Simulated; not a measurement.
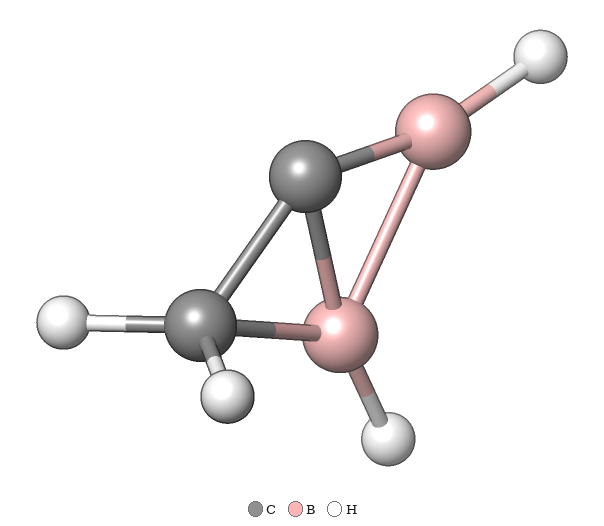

The computed structure is the end point of a PBE0-D4/def2-TZVP optimisation. No frequency run is at hand to confirm it as a minimum. Level of theory: RKS PBE-D4/def2-TZVPP.

### Estimate the dispersion correction.

−12.1 kJ/mol.

Timing: the PBE-D4/def2-TZVPP run behind this (8 atoms in its input) took 1.6 s of wall time on 2 threads of Arm Neoverse V2. The host was shared, so the time is rough. The program was a development build.
